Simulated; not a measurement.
# Re2Sb: one candidate structure, part 3 of 4

Where does Re2Sb go from the start given, AlB2 type (P6/mmm, No. 191)?

DFT PBE, scalar-relativistic, plane waves, PAW. The steps go on from the part before.

**4. A loose first relaxation**

The input, input.yaml:

```yaml
crystal:
  lattice:
    - [4.4201173966, 0.0, 0.0]
    - [-2.2100586983, 3.8279339532, 0.0]
    - [0.0, 0.0, 3.1798571456]
  atoms:
    - { symbol: Re, position: [0.3333333333, 0.6666666667, 0.5] }
    - { symbol: Re, position: [0.6666666667, 0.3333333333, 0.5] }
    - { symbol: Sb, position: [0.0, 0.0, 0.0] }
basis:
  ecutwfc: 420
kpoints:
  mp_grid: { grid: [6, 6, 6] }
hamiltonian:
  xc: pbe
scf:
  occupations: { method: gaussian, width: 0.1 }
  lower_state_search: "off"
output:
  forces: true
  stress: true
  eigenvalues: true
relax:
  adjacent_minimum: "off"
  f_tol: 0.04
  max_steps: 70
  cell: { stress_tol: 0.4 }
```

Command:

```
$ dft run input.yaml --threads 1 --pin off --max-ram 2560MiB --backend cpu --events-out ev --progress --plain --runs-dir out
```

Output:

```text
Warning: RAYON_NUM_THREADS=1 ignored (pool sized by the plan → 1); use --threads N
Engine: dft, aarch64-unknown-linux-gnu
Pseudopotentials: kind: paw
Pseudopotential: Re, paw, valence charge 15, recommended cutoff 420 eV (normal), Re.paw
Pseudopotential: Sb, paw, valence charge 15, recommended cutoff 420 eV (normal), Sb.paw
Functional definition: PBE
  parameter kappa = 0.804
  parameter beta = 0.06672455060314922
  exchange = pbe_x(kappa = kappa, mu = beta*pi^2/3)
  correlation = pbe_c(beta = beta)
Crystal: 3 atoms, lattice volume = 53.803 Å³
Basis set: ecut = 420 eV, 1049 PW (Γ), exchange–correlation on 60×60×48 points (8 copies of the dense FFT grid, shifted against one another)
Bands: 27, of which v1, the nominal top of the filled ones, is band 23 counted from 1 (22 counted from 0)
Symmetry: 24 space group operations
Space group: P6/mmm (ITA 191), of the structure as read, at distance tolerance 3.8e-5 Å
k-points: 28 of 216
Non-local potential: Re, projectors of the file, l = 0: 3, l = 1: 2, l = 2: 2, l = 3: 1
Non-local potential: Sb, projectors of the file, l = 0: 2, l = 1: 2, l = 2: 2, l = 3: 2
PAW form: soft (Blöchl's): semilocal exchange-correlation on the pseudo side does not see the compensation charge
PAW one-centre angular grid: Re, 590 points (default); XC on 64 Gauss nodes
PAW one-centre angular grid: Sb, 590 points (default); XC on 64 Gauss nodes
Initial density: superposition of atomic densities (neutral atoms: chi_scale 0, normalization atom), corrected by the library's trained network
Initial wavefunctions: pseudopotential atomic-orbital guess
Functional: x = pbe(κ = 0.804, μ = 0.2195149727645171), c = pbe(β = 0.06672455060314922)
SCF iter   1: F=—  HF=-28217.908899 eV  |F-HF|=—  |Δ(HF+E_count)|=         —  Δρ=6.68e-3  dr2=3.17e-2  ethr=1.77e-3  ⟨swp⟩=5.4  Hψ=2920  notcnv=0
preconditioner: auto → Kerker (q_TF=auto, 2.648 Å⁻¹)  [metal: Δε(μ)=0.065 eV  Ē_g=5.809 eV  σ=0.100 eV  W_gap=0.35  n_scr=20 (ndim 8)  ℏωp=22.1 eV  f_vac=0.000  D(μ)=2.17/eV (n_scr^D=20)]
SCF iter   2: F=—  HF=-28217.905715 eV  |F-HF|=—  |Δ(HF+E_count)|=   3.18e-3  Δρ=3.86e-3  dr2=1.03e-2  ethr=7.04e-5  ⟨swp⟩=1.6  Hψ=1011  notcnv=0
SCF iter   3: F=—  HF=-28217.904219 eV  |F-HF|=—  |Δ(HF+E_count)|=   1.50e-3  Δρ=5.14e-4  dr2=1.58e-4  ethr=2.28e-5  ⟨swp⟩=2.0  Hψ=992  notcnv=0
SCF iter   4: F=—  HF=-28217.904192 eV  |F-HF|=—  |Δ(HF+E_count)|=   2.69e-5  Δρ=1.05e-4  dr2=4.58e-6  ethr=3.52e-7  ⟨swp⟩=2.4  Hψ=1246  notcnv=0
SCF iter   5: F=—  HF=-28217.904177 eV  |F-HF|=—  |Δ(HF+E_count)|=   1.51e-5  Δρ=3.04e-5  dr2=5.10e-7  ethr=1.02e-8  ⟨swp⟩=2.0  Hψ=1100  notcnv=0
SCF iter   6: F=-28217.904177 eV  HF=-28217.904177 eV  |F-HF|=2.01e-8  |Δ(HF+E_count)|=   8.59e-8  Δρ=6.46e-6  dr2=3.85e-8  ethr=2.22e-10  ⟨swp⟩=6.0  Hψ=2972  notcnv=0
SCF 1 converged in 6 iterations: F = -28217.904177 eV  dr2 = 3.85e-8
relax step   1: F+E_penalty+E_count = -28217.90417664 eV  Δ(F+E_penalty+E_count) = +0.000e0 eV  max|allowed force component| = 4.626e-18 eV/Å  Δτ_max = 0.0000 Å  P = +0.910 GPa  Ω = 53.803 Å³  (6 SCF iters, dr2 threshold 1.00e-7 eV, accepted)
Crystal: 3 atoms, lattice volume = 55.524 Å³
Basis set: ecut = 420 eV, 1121 PW (Γ), exchange–correlation on 60×60×48 points (8 copies of the dense FFT grid, shifted against one another)
Initial density: handed on by an earlier stage of this run
Initial wavefunctions: those handed on with the density
iter 1 solved again at ethr=9.70e-6 eV; its pass at ethr=3.10e-3 eV (dr2=4.36e-3 eV) is discarded
SCF iter   1: F=—  HF=-28217.912264 eV  |F-HF|=—  |Δ(HF+E_count)|=         —  Δρ=3.61e-3  dr2=4.39e-3  ethr=9.70e-6  ⟨swp⟩=2.2  Hψ=4104  notcnv=0
preconditioner: auto → Kerker (q_TF=auto, 2.634 Å⁻¹)  [metal: Δε(μ)=0.001 eV  Ē_g=5.666 eV  σ=0.100 eV  W_gap=0.00  n_scr=20 (ndim 8)  ℏωp=21.7 eV  f_vac=0.000  D(μ)=3.60/eV (n_scr^D=32)]
SCF iter   2: F=—  HF=-28217.911805 eV  |F-HF|=—  |Δ(HF+E_count)|=   4.59e-4  Δρ=2.16e-3  dr2=1.78e-3  ethr=9.70e-6  ⟨swp⟩=1.0  Hψ=756  notcnv=0
SCF iter   3: F=—  HF=-28217.911506 eV  |F-HF|=—  |Δ(HF+E_count)|=   2.99e-4  Δρ=2.53e-4  dr2=3.27e-5  ethr=3.97e-6  ⟨swp⟩=2.0  Hψ=906  notcnv=0
SCF iter   4: F=—  HF=-28217.911497 eV  |F-HF|=—  |Δ(HF+E_count)|=   8.57e-6  Δρ=5.73e-5  dr2=1.21e-6  ethr=7.27e-8  ⟨swp⟩=2.0  Hψ=1135  notcnv=0
iter 5 did not close the SCF: its close was put off for the readings that it lacked (scf_convergence_deferred on its scf_iter line)
SCF iter   5: F=-28217.911497 eV  HF=-28217.911497 eV  |F-HF|=1.15e-8  |Δ(HF+E_count)|=   3.61e-7  Δρ=1.48e-5  dr2=1.07e-7  ethr=2.69e-9  ⟨swp⟩=2.0  Hψ=1165  notcnv=0
SCF iter   6: F=-28217.911497 eV  HF=-28217.911497 eV  |F-HF|=1.58e-9  |Δ(HF+E_count)|=   1.26e-8  Δρ=3.47e-6  dr2=7.11e-9  ethr=2.37e-10  ⟨swp⟩=2.4  Hψ=2463  notcnv=0
SCF 2 converged in 6 iterations: F = -28217.911497 eV  dr2 = 7.11e-9
relax step   2: F+E_penalty+E_count = -28217.91149708 eV  Δ(F+E_penalty+E_count) = -7.320e-3 eV  max|allowed force component| = 1.372e-16 eV/Å  Δτ_max = 0.0000 Å  P = -2.394 GPa  Ω = 55.524 Å³  energy of the carried Pulay correction = -1.170e-3 eV  (6 SCF iters, dr2 threshold 3.00e-7 eV, accepted)
Crystal: 3 atoms, lattice volume = 54.812 Å³
Basis set: ecut = 420 eV, 1097 PW (Γ), exchange–correlation on 60×60×48 points (8 copies of the dense FFT grid, shifted against one another)
iter 1 solved again at ethr=1.43e-5 eV; its pass at ethr=3.10e-3 eV (dr2=6.45e-3 eV) is discarded
SCF iter   1: F=—  HF=-28217.899420 eV  |F-HF|=—  |Δ(HF+E_count)|=         —  Δρ=3.26e-3  dr2=7.12e-3  ethr=1.43e-5  ⟨swp⟩=1.9  Hψ=3994  notcnv=0
preconditioner: auto → Kerker (q_TF=auto, 2.640 Å⁻¹)  [metal: Δε(μ)=0.017 eV  Ē_g=5.829 eV  σ=0.100 eV  W_gap=0.10  n_scr=20 (ndim 8)  ℏωp=21.9 eV  f_vac=0.000  D(μ)=2.82/eV (n_scr^D=26)]
SCF iter   2: F=—  HF=-28217.898581 eV  |F-HF|=—  |Δ(HF+E_count)|=   8.39e-4  Δρ=2.03e-3  dr2=2.86e-3  ethr=1.43e-5  ⟨swp⟩=1.1  Hψ=758  notcnv=0
SCF iter   3: F=—  HF=-28217.898003 eV  |F-HF|=—  |Δ(HF+E_count)|=   5.78e-4  Δρ=2.59e-4  dr2=2.25e-5  ethr=6.35e-6  ⟨swp⟩=2.0  Hψ=988  notcnv=0
SCF iter   4: F=—  HF=-28217.898017 eV  |F-HF|=—  |Δ(HF+E_count)|=   1.43e-5  Δρ=5.29e-5  dr2=1.69e-6  ethr=5.01e-8  ⟨swp⟩=2.7  Hψ=1328  notcnv=0
iter 5 did not close the SCF: its close was put off for the readings that it lacked (scf_convergence_deferred on its scf_iter line)
SCF iter   5: F=-28217.898017 eV  HF=-28217.898017 eV  |F-HF|=3.16e-8  |Δ(HF+E_count)|=   4.77e-8  Δρ=1.58e-5  dr2=1.31e-7  ethr=3.75e-9  ⟨swp⟩=2.0  Hψ=1142  notcnv=0
SCF iter   6: F=-28217.898017 eV  HF=-28217.898017 eV  |F-HF|=7.48e-9  |Δ(HF+E_count)|=   6.62e-9  Δρ=3.68e-6  dr2=1.13e-8  ethr=2.91e-10  ⟨swp⟩=2.3  Hψ=2582  notcnv=0
SCF 3 converged in 6 iterations: F = -28217.898017 eV  dr2 = 1.13e-8
relax step   3: F+E_penalty+E_count = -28217.89801710 eV  Δ(F+E_penalty+E_count) = +1.348e-2 eV  max|allowed force component| = 1.511e-16 eV/Å  Δτ_max = 0.0000 Å  P = +3.795 GPa  Ω = 54.812 Å³  energy of the carried Pulay correction = -7.301e-4 eV  (6 SCF iters, dr2 threshold 3.00e-7 eV, rejected (line search))
Crystal: 3 atoms, lattice volume = 55.035 Å³
iter 1 solved again at ethr=6.32e-6 eV; its pass at ethr=3.10e-3 eV (dr2=2.84e-3 eV) is discarded
SCF iter   1: F=—  HF=-28217.918699 eV  |F-HF|=—  |Δ(HF+E_count)|=         —  Δρ=2.42e-3  dr2=3.15e-3  ethr=6.32e-6  ⟨swp⟩=2.0  Hψ=4011  notcnv=0
preconditioner: auto → Kerker (q_TF=auto, 2.638 Å⁻¹)  [metal: Δε(μ)=0.051 eV  Ē_g=5.740 eV  σ=0.100 eV  W_gap=0.28  n_scr=20 (ndim 8)  ℏωp=21.8 eV  f_vac=0.000  D(μ)=3.43/eV (n_scr^D=32)]
SCF iter   2: F=—  HF=-28217.918399 eV  |F-HF|=—  |Δ(HF+E_count)|=   3.01e-4  Δρ=1.50e-3  dr2=1.29e-3  ethr=6.32e-6  ⟨swp⟩=1.0  Hψ=756  notcnv=0
SCF iter   3: F=—  HF=-28217.918178 eV  |F-HF|=—  |Δ(HF+E_count)|=   2.21e-4  Δρ=1.76e-4  dr2=1.07e-5  ethr=2.86e-6  ⟨swp⟩=2.0  Hψ=988  notcnv=0
SCF iter   4: F=—  HF=-28217.918179 eV  |F-HF|=—  |Δ(HF+E_count)|=   1.06e-6  Δρ=3.30e-5  dr2=6.18e-7  ethr=2.38e-8  ⟨swp⟩=2.6  Hψ=1307  notcnv=0
SCF iter   5: F=—  HF=-28217.918179 eV  |F-HF|=—  |Δ(HF+E_count)|=   3.72e-7  Δρ=9.75e-6  dr2=4.92e-8  ethr=1.37e-9  ⟨swp⟩=2.0  Hψ=1140  notcnv=0
SCF iter   6: F=—  HF=-28217.918179 eV  |F-HF|=—  |Δ(HF+E_count)|=   1.71e-9  Δρ=2.60e-6  dr2=5.12e-9  ethr=1.09e-10  ⟨swp⟩=2.1  Hψ=1159  notcnv=0
SCF iter   7: F=-28217.918179 eV  HF=-28217.918179 eV  |F-HF|=3.64e-11  |Δ(HF+E_count)|=  8.69e-10  Δρ=4.99e-7  dr2=1.61e-10  ethr=4.27e-12  ⟨swp⟩=4.8  Hψ=2482  notcnv=0
SCF 4 converged in 7 iterations: F = -28217.918179 eV  dr2 = 1.61e-10
relax step   4: F+E_penalty+E_count = -28217.91817923 eV  Δ(F+E_penalty+E_count) = -6.682e-3 eV  max|allowed force component| = 9.252e-18 eV/Å  Δτ_max = 0.0000 Å  P = -0.100 GPa  Ω = 55.035 Å³  energy of the carried Pulay correction = -8.534e-4 eV  (7 SCF iters, accepted)
Initial wavefunctions: pseudopotential atomic-orbital guess (no wavefunctions were taken with the density)
iter 1 solved again at ethr=7.43e-8 eV; its pass at ethr=3.10e-3 eV (dr2=3.34e-5 eV) is discarded
SCF iter   1: F=—  HF=-28217.918960 eV  |F-HF|=—  |Δ(HF+E_count)|=         —  Δρ=1.12e-4  dr2=7.54e-7  ethr=7.43e-8  ⟨swp⟩=3.8  Hψ=4949  notcnv=0
preconditioner: auto → Kerker (q_TF=auto, 2.638 Å⁻¹)  [metal: Δε(μ)=0.048 eV  Ē_g=5.737 eV  σ=0.100 eV  W_gap=0.26  n_scr=20 (ndim 8)  ℏωp=21.8 eV  f_vac=0.000  D(μ)=3.42/eV (n_scr^D=32)]
SCF iter   2: F=—  HF=-28217.918958 eV  |F-HF|=—  |Δ(HF+E_count)|=   2.48e-6  Δρ=5.77e-5  dr2=1.93e-7  ethr=1.68e-9  ⟨swp⟩=2.1  Hψ=1161  notcnv=0
iter 3 did not close the SCF: its close was put off for the readings that it lacked (scf_convergence_deferred on its scf_iter line)
SCF iter   3: F=-28217.918958 eV  HF=-28217.918958 eV  |F-HF|=8.91e-10  |Δ(HF+E_count)|=   6.36e-7  Δρ=2.82e-6  dr2=1.04e-9  ethr=4.28e-10  ⟨swp⟩=2.0  Hψ=1384  notcnv=0
iter 4 did not close the SCF: its close was put off for the readings that it lacked (scf_convergence_deferred on its scf_iter line)
SCF iter   4: F=-28217.918958 eV  HF=-28217.918958 eV  |F-HF|=1.46e-11  |Δ(HF+E_count)|=   1.04e-9  Δρ=3.13e-7  dr2=3.50e-11  ethr=2.31e-12  ⟨swp⟩=2.0  Hψ=1035  notcnv=0
iter 5 did not close the SCF: its close was put off for the readings that it lacked (scf_convergence_deferred on its scf_iter line)
SCF iter   5: F=-28217.918958 eV  HF=-28217.918958 eV  |F-HF|=1.82e-11  |Δ(HF+E_count)|=  1.82e-11  Δρ=7.64e-8  dr2=5.72e-12  ethr=1.00e-12  ⟨swp⟩=1.0  Hψ=756  notcnv=0
iter 6 did not close the SCF: its close was put off for the readings that it lacked (scf_convergence_deferred on its scf_iter line)
SCF iter   6: F=-28217.918958 eV  HF=-28217.918958 eV  |F-HF|=1.46e-11  |Δ(HF+E_count)|=  3.64e-12  Δρ=2.07e-8  dr2=3.38e-13  ethr=1.00e-12  ⟨swp⟩=1.0  Hψ=756  notcnv=0
SCF iter   7: F=-28217.918958 eV  HF=-28217.918958 eV  |F-HF|=1.09e-11  |Δ(HF+E_count)|=    0.00e0  Δρ=6.26e-9  dr2=2.11e-14  ethr=1.00e-12  ⟨swp⟩=1.1  Hψ=1627  notcnv=0
SCF 5 converged in 7 iterations: F = -28217.918958 eV  dr2 = 2.11e-14
relax step   5: F+E_penalty+E_count = -28217.91895826 eV  Δ(F+E_penalty+E_count) = -7.790e-4 eV  max|allowed force component| = 2.467e-17 eV/Å  Δτ_max = 0.0000 Å  P = -0.100 GPa  Ω = 55.035 Å³  stress off target by 3.60e-1 GPa  SCF on the basis re-selected at this cell (its energy is not comparable with the rows above)  (7 SCF iters)
basis re-selected at this cell: Δ(F+E_penalty+E_count) = -7.790e-4 eV, ΔP = +0.000 GPa vs the last step (what re-selecting the basis moved, of the pressure what is left beyond the Pulay correction that the steps carried, after the strain that the cell walked since its last selection, with what the two solves' SCF thresholds leave and, on support functions, any second-order correction that the steps lacked; it is no measure of the basis error at this ecutwfc). This SCF's stress stands 3.60e-1 GPa from its target on what of the cell is left free (relax.cell.stress_tol is 4.00e-1 GPa) and its largest allowed force component is 2.47e-17 eV/Å (relax.f_tol is 4.00e-2 eV/Å): within both
SCF converged after 7 iterations
Free energy (F): -28217.918958 eV
Harris-Foulkes:  -28217.918958 eV  (|F-HF|=1.09e-11)
Internal energy: -28217.901858 eV  (E = F + TS)
E sigma→0 (E₀):  -28217.910408 eV
Entropy (-TS):   -0.017100 eV (-5.700 meV/atom)
Fermi energy:    18.950697 eV
--- Per-component energies (eV) ---
  E_band       = -339.495902
  E_kinetic    = 1287.883116
  E_local      = -3116.246206  (includes V_loc(G=0)·N_el)
  E_nonlocal   = 466.695472
  E_hartree    = 1255.000708
  E_xc         = -944.084503
  E_vxc        = -701.747894  (∫ρ·V_xc dr)
  E_paw        = -21896.835448  (= ΣΔE_a)
  E_vpaw       = -786.081661  (= ΣTr[D̂ρ^β])
  E_aug_tail   = -0.000149  (compensation charges beyond the density's cutoff)
  E_ewald      = -5270.314848
  E_smearing   = -0.017100  (= −TS)
  E_closure    = 0.000000  (closes the sum)
  Σ components = -28217.918958   (vs F -28217.918958, Δ=0.00e0)
--- Forces (eV/Å), atoms counted from 1 ---
  atom   1  Re     0.00000000     0.00000000     0.00000000
  atom   2  Re     0.00000000    -0.00000000     0.00000000
  atom   3  Sb    -0.00000000    -0.00000000     0.00000000
  max |Σ_I F_I| component: 3.70e-17 eV/Å
--- Stress (GPa, compression-positive) ---
       -0.330179      -0.000000       0.000000
        0.000000      -0.330179       0.000000
        0.000000       0.000000       0.359826
  P = ⅓ Tr σ = -0.1002 GPa (-1.002 kbar)
--- Band table (eV; the first three rows and the last of 28) ---
  k-point 0: bands = ["-61.0965", "-60.9315", "-23.4035", "-23.4035", "-23.0327", "-22.8072", "-22.4973", "-22.4973", "-10.5066", "-10.4456", "-10.4456", "-10.4380", "-10.4380", "6.3005", "14.2828", "14.2828", "14.7788", "17.1638", "17.1638", "17.1808", "17.1808", "17.2074", "18.1554", "19.9300", "19.9300", "20.4005", "22.9525"]
  k-point 1: bands = ["-61.0958", "-60.9309", "-23.4007", "-23.4007", "-23.0585", "-22.8279", "-22.4958", "-22.4958", "-10.4839", "-10.4522", "-10.4522", "-10.4385", "-10.4385", "6.7289", "14.5189", "14.5452", "14.5452", "16.4160", "16.4160", "17.4590", "17.4590", "17.6770", "17.9016", "19.1725", "19.1725", "20.1751", "23.3412"]
  k-point 2: bands = ["-61.0944", "-60.9296", "-23.3952", "-23.3952", "-23.1095", "-22.8693", "-22.4927", "-22.4927", "-10.4653", "-10.4653", "-10.4395", "-10.4395", "-10.4383", "7.9570", "12.6083", "15.2849", "15.2849", "15.5998", "15.5998", "17.5590", "17.5590", "17.7891", "17.7891", "18.4967", "19.7873", "20.3506", "23.7099"]
  k-point 27: bands = ["-61.0117", "-61.0117", "-23.5063", "-23.0128", "-23.0128", "-22.9482", "-22.9482", "-22.3656", "-10.4727", "-10.4727", "-10.4347", "-10.4347", "-10.4139", "9.3009", "12.3065", "13.9133", "13.9133", "15.4842", "15.4842", "17.2279", "17.5532", "19.1146", "19.1146", "20.2253", "20.9918", "20.9918", "21.1599"]
--- Relaxed structure (4 steps of the walk, 3 accepted, 1 SCFs on fresh bases) ---
  F+E_penalty+E_count = -28217.91895826 eV   max|allowed force component| = 2.467e-17 eV/Å   (the final SCF, on the basis selected at the relaxed cell)
  cell:  # Å, volume = 55.0347 Å³
    - [4.382870738129953, 0.0, 0.0]
    - [-2.1914353690649766, 3.795677400723993, 0.0]
    - [0.0, 0.0, 3.308176593798246]
  atoms:
    - { symbol: Re, position: [0.3333333333333333, 0.6666666666666666, 0.49999999999999994] }
    - { symbol: Re, position: [0.6666666666666666, 0.3333333333333333, 0.49999999999999994] }
    - { symbol: Sb, position: [9.912556453805653e-36, 2.375868887253723e-35, 0.0] }
```

It took 22 s on 1 thread of Arm Neoverse N1, shared host; peak memory 0.35 GiB.

Step by step:

```
step  energy from step 1 (eV/cell)  largest force component (eV/Å)  pressure (GPa)  volume (Å³)
   1                        0.0000                          0.0000            0.91        53.80
   2                       -0.0073                          0.0000           -2.39        55.52
   3                        0.0062                          0.0000            3.79        54.81
   4                       -0.0140                          0.0000           -0.10        55.03
   5                       -0.0148                          0.0000           -0.10        55.03
```

Step 1 is the start. Step 5 repeats the geometry before it on a plane-wave basis chosen anew for that cell, so its energy need not be comparable with the rows above. Step 3 was tried and not accepted.

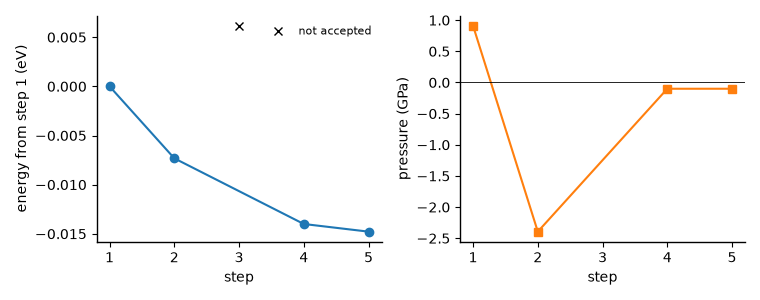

Energy and pressure along the relaxation.

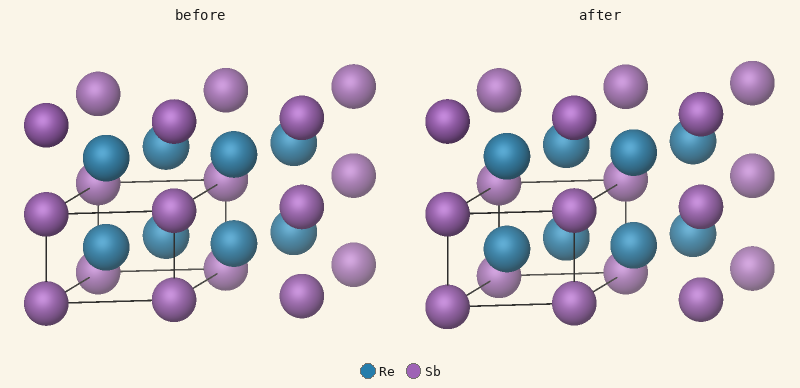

The structure before (left) and after (right) the relaxation, drawn at the same scale.

|  | before | after | change |
| --- | --- | --- | --- |
| a (Å) | 4.420 | 4.383 | -0.8 % |
| b (Å) | 4.420 | 4.383 | -0.8 % |
| c (Å) | 3.180 | 3.308 | +4.0 % |
| volume (Å³/atom) | 17.93 | 18.34 | +2.3 % |
| shortest distance (Å) | 2.552 | 2.530 | -0.8 % |
| space group (0.01 Å) | P6/mmm | P6/mmm | same |

The run keeps the 24 symmetry operations of the start, so it could not have lowered the symmetry.

**5. The relaxation**

The input, input.yaml:

```yaml
crystal:
  lattice:
    - [4.3828707381, 0.0, 0.0]
    - [-2.1914353691, 3.7956774007, 0.0]
    - [0.0, 0.0, 3.3081765938]
  atoms:
    - { symbol: Re, position: [0.3333333333, 0.6666666667, 0.5] }
    - { symbol: Re, position: [0.6666666667, 0.3333333333, 0.5] }
    - { symbol: Sb, position: [0.0, 0.0, 0.0] }
basis:
  ecutwfc: 420
kpoints:
  mp_grid: { grid: [12, 12, 14] }
hamiltonian:
  xc: pbe
scf:
  occupations: { method: gaussian, width: 0.1 }
output:
  forces: true
  stress: true
  eigenvalues: true
relax:
  adjacent_minimum: "off"
  f_tol: 0.01
  max_steps: 80
  cell: { stress_tol: 0.05 }
```

Command:

```
$ dft run input.yaml --threads 1 --pin off --max-ram 2560MiB --backend cpu --events-out ev --progress --plain --runs-dir out
```

Output, cut to the lines that bear on the results:

```text
Warning: RAYON_NUM_THREADS=1 ignored (pool sized by the plan → 1); use --threads N
[...]
Pseudopotentials: kind: paw
Pseudopotential: Re, paw, valence charge 15, recommended cutoff 420 eV (normal), Re.paw
Pseudopotential: Sb, paw, valence charge 15, recommended cutoff 420 eV (normal), Sb.paw
Functional definition: PBE
[...]
Crystal: 3 atoms, lattice volume = 55.035 Å³
[...]
  cell:  # Å, volume = 54.9629 Å³
    - [4.381775933351923, 2.8860339144781193e-11, 0.0]
    - [-2.1908879667009553, 3.794729271959604, 0.0]
    - [0.0, 0.0, 3.305513153765073]
  atoms:
    - { symbol: Re, position: [0.33333333333333337, 0.6666666666666667, 0.5000000000000001] }
    - { symbol: Re, position: [0.6666666666666666, 0.3333333333333334, 0.5000000000000001] }
    - { symbol: Sb, position: [-1.2888981740085362e-35, -5.637787236626318e-36, 0.0] }
```

Run time: 90 s. Hardware: 1 thread of Arm Neoverse N1, shared host; peak memory 0.47 GiB.

Step by step:

```csv
step,E - E(step 1) (eV/cell),largest force component (eV/Å),pressure (GPa),volume (Å³)
1,0.0000,0.0000,-0.22,55.03
2,0.0000,0.0000,0.45,54.83
3,-0.0001,0.0000,0.00,54.96
4,0.0000,0.0000,0.00,54.96
```

Step 1 is the start. Step 4 repeats the geometry before it on a plane-wave basis chosen anew for that cell, so its energy need not be comparable with the rows above. Step 2 was tried and not accepted.

|  | before | after | change |
| --- | --- | --- | --- |
| a (Å) | 4.383 | 4.382 | 0.0 % |
| b (Å) | 4.383 | 4.382 | 0.0 % |
| c (Å) | 3.308 | 3.306 | -0.1 % |
| volume (Å³/atom) | 18.34 | 18.32 | -0.1 % |
| shortest distance (Å) | 2.530 | 2.530 | 0.0 % |
| space group (0.01 Å) | P6/mmm | P6/mmm | same |

The run keeps the 24 symmetry operations of the start, so it could not have lowered the symmetry.

**6. Variant: occupations.method methfessel_paxton, occupations.width 0.005**

The input, input.yaml:

```yaml
crystal:
  lattice:
    - [4.3817759334, 0.0, 0.0]
    - [-2.1908879667, 3.794729272, 0.0]
    - [0.0, 0.0, 3.3055131538]
  atoms:
    - { symbol: Re, position: [0.3333333333, 0.6666666667, 0.5] }
    - { symbol: Re, position: [0.6666666667, 0.3333333333, 0.5] }
    - { symbol: Sb, position: [0.0, 0.0, 0.0] }
basis:
  ecutwfc: 420
kpoints:
  mp_grid: { grid: [12, 12, 14] }
hamiltonian:
  xc: pbe
scf:
  occupations: { method: methfessel_paxton, width: 0.005 }
output:
  forces: true
  eigenvalues: true
  stress: true
```

Command:

```
$ dft run input.yaml --threads 1 --pin off --max-ram 2560MiB --backend cpu --events-out ev --progress --plain --runs-dir out
```

Output, cut to the lines that bear on the results:

```text
Warning: RAYON_NUM_THREADS=1 ignored (pool sized by the plan → 1); use --threads N
[...]
Pseudopotentials: kind: paw
Pseudopotential: Re, paw, valence charge 15, recommended cutoff 420 eV (normal), Re.paw
Pseudopotential: Sb, paw, valence charge 15, recommended cutoff 420 eV (normal), Sb.paw
Functional definition: PBE
[...]
Crystal: 3 atoms, lattice volume = 54.963 Å³
[...]
Fermi energy:    18.887903 eV
[...]
--- Forces (eV/Å), atoms counted from 1 ---
  atom   1  Re     0.00000000     0.00000000     0.00000000
  atom   2  Re     0.00000000    -0.00000000     0.00000000
  atom   3  Sb    -0.00000000    -0.00000000     0.00000000
[...]
--- Stress (GPa, compression-positive) ---
       -0.117142       0.000000       0.000000
        0.000000      -0.117142       0.000000
        0.000000       0.000000       0.158089
  P = ⅓ Tr σ = -0.0254 GPa (-0.254 kbar)
--- Band table (eV; the first three rows and the last of 152) ---
[...]
```

Wall time 25 s (1 thread of Arm Neoverse N1, shared host); peak memory 0.45 GiB.

```csv
run,ending,energy change,pressure (GPa),gap (eV),force (eV/Å),cycles,time
step 5,converged,0,0.0,0.00,0.00,-,90 s
variant,converged,+0.6 meV/atom (σ→0),0.0,0.00,0.00,7,25 s
```

Changing the smearing moves the energy by +0.6 meV/atom (σ→0 values).

[end of part 3 of 4]
